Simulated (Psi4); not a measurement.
**Interaction calculation, with input and output: NaNHO$_{3}$F (part 1 of 2)**

The run: interaction calculation of NaNHO$_{3}$F, SMILES [F][Na].O=NOO. Method and program: SAPT0/heavy-aug-cc-pVDZ, RHF (Psi4 1.11).

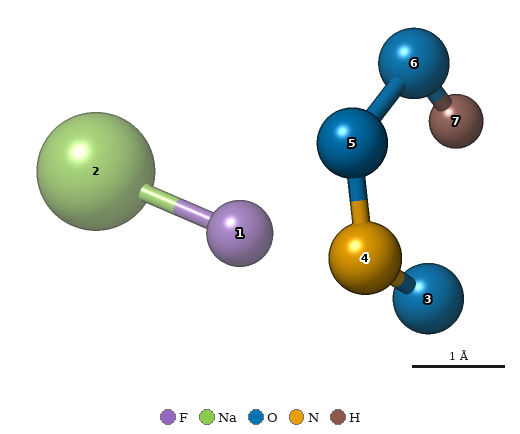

Fig. 1: The structure as given in the input (ball-and-stick view, seen at a tilt; atoms are numbered from 1 in the order of the input). Sticks mark near contacts.

The input (fhnnao3.inp):
```
memory 1600 mb

molecule molecule1 {
  0 1
  F     -0.818850     0.270200    -0.424450
  Na     0.818850    -0.270200     0.424450
  --
  0 1
  O     -2.757530     2.040910    -2.815320
  N     -1.878720     2.615520    -3.398470
  O     -1.261290     3.572850    -2.831260
  O     -1.629350     3.953100    -1.496010
  H     -2.346280     3.313320    -1.283760
  symmetry c1
  no_reorient
  no_com
}

set globals {
  basis heavy-aug-cc-pVDZ
  reference rhf
  scf_type df
  freeze_core true
}

energy_value, wavefunction = energy('sapt0', return_wfn=True)
print_variables()
```

Machine: 1 thread of Intel Xeon @ 2.90GHz (Ice Lake), 64 GiB of memory available, shared host.

Launched with:
```bash
psi4 fhnnao3.inp fhnnao3.out -n 1
```

The program's output:
```
Psi4 1.11 release

   => Loading Basis Set <=

    Name: HEAVY-AUG-CC-PVDZ
    Role: ORBITAL
    Keyword: BASIS

   => Loading Basis Set <=

    Name: HEAVY-AUG-CC-PVDZ
    Role: ORBITAL
    Keyword: BASIS

  //>>>>>>>>>>>>>>>>>>>>>>>>>>>>>>>>>>>//
  //              Dimer HF             //
  //<<<<<<<<<<<<<<<<<<<<<<<<<<<<<<<<<<<//

   => Loading Basis Set <=

    Name: HEAVY-AUG-CC-PVDZ
    Role: ORBITAL
    Keyword: BASIS

         ---------------------------------------------------------
                                   SCF
                              RHF Reference
                        1 Threads,   1525 MiB Core
         ---------------------------------------------------------

  ==> Geometry <==

    Molecular point group: c1
    Full point group: C1

    Geometry (in Angstrom), charge = 0, multiplicity = 1:

       Center              X                  Y                   Z               Mass
    ------------   -----------------  -----------------  -----------------  -----------------
         F           -0.818850000000     0.270200000000    -0.424450000000    18.998403162730
         NA           0.818850000000    -0.270200000000     0.424450000000    22.989769282000
         O           -2.757530000000     2.040910000000    -2.815320000000    15.994914619570
         N           -1.878720000000     2.615520000000    -3.398470000000    14.003074004430
         O           -1.261290000000     3.572850000000    -2.831260000000    15.994914619570
         O           -1.629350000000     3.953100000000    -1.496010000000    15.994914619570
         H           -2.346280000000     3.313320000000    -1.283760000000     1.007825032230

  Running in c1 symmetry.

  Rotational constants: A =      0.17132  B =      0.01305  C =      0.01258 [cm^-1]
  Rotational constants: A =   5135.92684  B =    391.09420  C =    377.27535 [MHz]
  Nuclear repulsion =  224.859069095837214

  Charge       = 0
  Multiplicity = 1
  Electrons    = 52
  Nalpha       = 26
  Nbeta        = 26

  ==> Algorithm <==

  SCF Algorithm Type is DF.
  DIIS enabled.
  MOM disabled.
  Fractional occupation disabled.
  Guess Type is SAD.
  Energy threshold   = 1.00e-08
  Density threshold  = 1.00e-08
  Integral threshold = 1.00e-12

  ==> Primary Basis <==

  Basis Set: HEAVY-AUG-CC-PVDZ
    Blend: HEAVY-AUG-CC-PVDZ
    Number of shells: 59
    Number of basis functions: 147
    Number of Cartesian functions: 159
    Spherical Harmonics?: true
    Max angular momentum: 2

   => Loading Basis Set <=

    Name: (HEAVY-AUG-CC-PVDZ AUX)
    Role: JKFIT
    Keyword: DF_BASIS_SCF

  ==> Integral Setup <==

  DFHelper Memory: AOs need 0.096 GiB; user supplied 1.118 GiB.
  SCF_SUBTYPE=INCORE selected. In-core MEM_DF algorithm will be used.
  Using in-core AOs.

  ==> MemDFJK: Density-Fitted J/K Matrices <==

    J tasked:                   Yes
    K tasked:                   Yes
    wK tasked:                   No
    Memory [MiB]:              1144
    Algorithm:                 Core
    Schwarz Cutoff:           1E-12
    Mask sparsity (%):       2.1935
    Fitting Condition:        1E-10

   => Auxiliary Basis Set <=

  Basis Set: (HEAVY-AUG-CC-PVDZ AUX)
    Blend: DEF2-UNIVERSAL-JKFIT + HEAVY-AUG-CC-PVDZ-JKFIT
    Number of shells: 183
    Number of basis functions: 565
    Number of Cartesian functions: 667
    Spherical Harmonics?: true
    Max angular momentum: 4

  Minimum eigenvalue in the overlap matrix is 5.1535666893E-04.
  Reciprocal condition number of the overlap matrix is 6.8050143106E-05.
    Using symmetric orthogonalization.

  ==> Pre-Iterations <==

  SCF Guess: Superposition of Atomic Densities via on-the-fly atomic UHF (no occupation information).

   -------------------------
    Irrep   Nso     Nmo
   -------------------------
     A        147     147
   -------------------------
    Total     147     147
   -------------------------

  ==> Iterations <==

                           Total Energy        Delta E     RMS |[F,P]|

   @DF-RHF iter SAD:  -539.23177430337239   -5.39232e+02   0.00000e+00
   @DF-RHF iter   1:  -540.54241794665484   -1.31064e+00   5.10956e-03 DIIS/ADIIS
   @DF-RHF iter   2:  -540.64690839854097   -1.04490e-01   4.31304e-03 DIIS/ADIIS
   @DF-RHF iter   3:  -540.77983216457903   -1.32924e-01   5.05874e-04 DIIS/ADIIS
   @DF-RHF iter   4:  -540.78380922864903   -3.97706e-03   3.05768e-04 DIIS/ADIIS
   @DF-RHF iter   5:  -540.78508889962927   -1.27967e-03   8.80480e-05 DIIS
   @DF-RHF iter   6:  -540.78538970680393   -3.00807e-04   4.09679e-05 DIIS
   @DF-RHF iter   7:  -540.78545267547952   -6.29687e-05   1.32579e-05 DIIS
   @DF-RHF iter   8:  -540.78545743031532   -4.75484e-06   5.92067e-06 DIIS
   @DF-RHF iter   9:  -540.78545841843527   -9.88120e-07   2.66230e-06 DIIS
   @DF-RHF iter  10:  -540.78545859725978   -1.78825e-07   8.52352e-07 DIIS
   @DF-RHF iter  11:  -540.78545862504552   -2.77857e-08   3.29627e-07 DIIS
   @DF-RHF iter  12:  -540.78545862832368   -3.27816e-09   1.27264e-07 DIIS
   @DF-RHF iter  13:  -540.78545862867759   -3.53907e-10   5.31348e-08 DIIS
   @DF-RHF iter  14:  -540.78545862878389   -1.06297e-10   2.19800e-08 DIIS
   @DF-RHF iter  15:  -540.78545862880435   -2.04636e-11   1.42097e-08 DIIS
   @DF-RHF iter  16:  -540.78545862881288   -8.52651e-12   8.23757e-09 DIIS
  Energy and wave function converged.

  ==> Post-Iterations <==

    Orbital Energies [Eh]
    ---------------------

    Doubly Occupied:

       1A    -40.465771     2A    -26.088624     3A    -20.712123
       4A    -20.660020     5A    -20.634399     6A    -15.783688
       7A     -2.792241     8A     -1.634747     9A     -1.517559
      10A     -1.515206    11A     -1.515190    12A     -1.474466
      13A     -1.333027    14A     -1.309824    15A     -0.931099
      16A     -0.789761    17A     -0.739827    18A     -0.728053
      19A     -0.626642    20A     -0.576939    21A     -0.576304
      22A     -0.473520    23A     -0.452899    24A     -0.446293
      25A     -0.433724    26A     -0.433714

    Virtual:

      27A     -0.017280    28A      0.010154    29A      0.010880
      30A      0.013892    31A      0.027327    32A      0.042264
      33A      0.042742    34A      0.068410    35A      0.114773
      36A      0.116500    37A      0.126377    38A      0.127733
      39A      0.129366    40A      0.133894    41A      0.140182
      42A      0.153895    43A      0.159581    44A      0.164150
      45A      0.178691    46A      0.179478    47A      0.181270
      48A      0.217685    49A      0.234052    50A      0.254690
      51A      0.260968    52A      0.266863    53A      0.277966
      54A      0.288843    55A      0.299462    56A      0.313697
      57A      0.337795    58A      0.369922    59A      0.378540
      60A      0.380310    61A      0.389215    62A      0.410513
      63A      0.432866    64A      0.438713    65A      0.450467
      66A      0.456994    67A      0.470782    68A      0.477905
      69A      0.517282    70A      0.528320    71A      0.560327
      72A      0.685713    73A      0.738096    74A      0.777290
      75A      0.845984    76A      0.849287    77A      0.919264
      78A      0.943781    79A      0.958718    80A      0.988445
      81A      1.037108    82A      1.059807    83A      1.075230
      84A      1.117260    85A      1.161256    86A      1.186922
      87A      1.193607    88A      1.217881    89A      1.226037
      90A      1.243159    91A      1.307519    92A      1.316368
      93A      1.343491    94A      1.364540    95A      1.374550
      96A      1.483648    97A      1.511358    98A      1.516694
      99A      1.535479   100A      1.560061   101A      1.570645
     102A      1.578701   103A      1.630780   104A      1.659509
     105A      1.712218   106A      1.796214   107A      1.826945
     108A      1.879259   109A      1.925929   110A      1.935491
     111A      1.956765   112A      2.005016   113A      2.091294
     114A      2.142037   115A      2.252598   116A      2.335300
     117A      2.441534   118A      2.479270   119A      2.488229
     120A      2.581890   121A      2.684515   122A      2.729921
     123A      2.866167   124A      2.932479   125A      3.245142
     126A      3.391691   127A      3.476113   128A      3.518167
     129A      3.524646   130A      3.591382   131A      3.633487
     132A      3.642450   133A      3.710803   134A      3.729235
     135A      3.784052   136A      3.788580   137A      3.926400
     138A      3.944822   139A      4.023720   140A      4.078483
     141A      4.156883   142A      4.384477   143A      5.069074
     144A      5.070949   145A      5.089072   146A      5.107952
     147A      5.118202

    Final Occupation by Irrep:
              A
    DOCC [    26 ]
    NA   [    26 ]
    NB   [    26 ]

  @DF-RHF Final Energy:  -540.78545862881288

   => Energetics <=

    Nuclear Repulsion Energy =            224.8590690958372136
    One-Electron Energy =               -1201.9977307034387195
    Two-Electron Energy =                 436.3532029787886586
    Total Energy =                       -540.7854586288128758

Computation Completed

Properties will be evaluated at   0.000000,   0.000000,   0.000000 [a0]

Properties computed using the SCF density matrix

 Multipole Moments:

 ------------------------------------------------------------------------------------
     Multipole            Electronic (a.u.)      Nuclear  (a.u.)        Total (a.u.)
 ------------------------------------------------------------------------------------

 L = 1.  Multiply by 2.5417464519 to convert [e a0] to [Debye]
 Dipole X            :        114.2358972         -111.5788413            2.6570559
 Dipole Y            :       -185.5767930          184.4683369           -1.1084561
 Dipole Z            :        155.6266952         -153.7573205            1.8693746
 Magnitude           :                                                    3.4326641

 ------------------------------------------------------------------------------------

	total time  =          2 seconds =       0.03 minutes

  //>>>>>>>>>>>>>>>>>>>>>>>>>>>>>>>>>>>//
  //            Monomer A HF           //
  //<<<<<<<<<<<<<<<<<<<<<<<<<<<<<<<<<<<//

  ==> Geometry <==

    Molecular point group: c1
    Full point group: C1

    Geometry (in Angstrom), charge = 0, multiplicity = 1:

       Center              X                  Y                   Z               Mass
    ------------   -----------------  -----------------  -----------------  -----------------
         F           -0.818850000000     0.270200000000    -0.424450000000    18.998403162730
         NA           0.818850000000    -0.270200000000     0.424450000000    22.989769282000
      Gh(O)          -2.757530000000     2.040910000000    -2.815320000000    15.994914619570
      Gh(N)          -1.878720000000     2.615520000000    -3.398470000000    14.003074004430
      Gh(O)          -1.261290000000     3.572850000000    -2.831260000000    15.994914619570
      Gh(O)          -1.629350000000     3.953100000000    -1.496010000000    15.994914619570
      Gh(H)          -2.346280000000     3.313320000000    -1.283760000000     1.007825032230

  Running in c1 symmetry.

  Rotational constants: A =      0.17132  B =      0.01305  C =      0.01258 [cm^-1]
  Rotational constants: A =   5135.92684  B =    391.09420  C =    377.27535 [MHz]
  Nuclear repulsion =   27.254943605581595

  Charge       = 0
  Multiplicity = 1
  Electrons    = 20
  Nalpha       = 10
  Nbeta        = 10

  ==> Iterations <==

                           Total Energy        Delta E     RMS |[F,P]|

   @DF-RHF iter SAD:  -260.59728353119050   -2.60597e+02   0.00000e+00
   @DF-RHF iter   1:  -261.23771018399663   -6.40427e-01   3.57367e-03 DIIS/ADIIS
   @DF-RHF iter   2:  -261.28538229131885   -4.76721e-02   2.93949e-03 DIIS/ADIIS
   @DF-RHF iter   3:  -261.34191859465102   -5.65363e-02   6.33943e-05 DIIS
   @DF-RHF iter   4:  -261.34197624306279   -5.76484e-05   2.52988e-05 DIIS
   @DF-RHF iter   5:  -261.34198181239339   -5.56933e-06   2.55805e-06 DIIS
   @DF-RHF iter   6:  -261.34198203277509   -2.20382e-07   4.62494e-07 DIIS
   @DF-RHF iter   7:  -261.34198204054047   -7.76538e-09   7.82079e-08 DIIS
   @DF-RHF iter   8:  -261.34198204069821   -1.57740e-10   1.21793e-08 DIIS
   @DF-RHF iter   9:  -261.34198204070179   -3.58114e-12   2.06281e-09 DIIS
  Energy and wave function converged.

  ==> Post-Iterations <==

    Final Occupation by Irrep:
              A
    DOCC [    10 ]
    NA   [    10 ]
    NB   [    10 ]

  @DF-RHF Final Energy:  -261.34198204070179

   => Energetics <=

    Nuclear Repulsion Energy =             27.2549436055815946
    One-Electron Energy =                -424.2212762520557590
    Two-Electron Energy =                 135.6243506057723494
    Total Energy =                       -261.3419820407017937

Computation Completed

Properties will be evaluated at   0.000000,   0.000000,   0.000000 [a0]

Properties computed using the SCF density matrix

 Multipole Moments:

 ------------------------------------------------------------------------------------
     Multipole            Electronic (a.u.)      Nuclear  (a.u.)        Total (a.u.)
 ------------------------------------------------------------------------------------

 L = 1.  Multiply by 2.5417464519 to convert [e a0] to [Debye]
 Dipole X            :         -0.2415048            3.0948045            2.8532997
 Dipole Y            :          0.0801449           -1.0212080           -0.9410631
 Dipole Z            :         -0.1255333            1.6041885            1.4786552
 Magnitude           :                                                    3.3486325

 ------------------------------------------------------------------------------------

	total time  =          2 seconds =       0.03 minutes

  //>>>>>>>>>>>>>>>>>>>>>>>>>>>>>>>>>>>//
  //            Monomer B HF           //
  //<<<<<<<<<<<<<<<<<<<<<<<<<<<<<<<<<<<//

  ==> Geometry <==

    Molecular point group: c1
    Full point group: C1

    Geometry (in Angstrom), charge = 0, multiplicity = 1:
```

Run time: the Psi4 run behind this (7 atoms in its input) needed 11 s of wall time on one thread of Intel Xeon Platinum 8375C (Ice Lake). The machine was shared with other jobs.
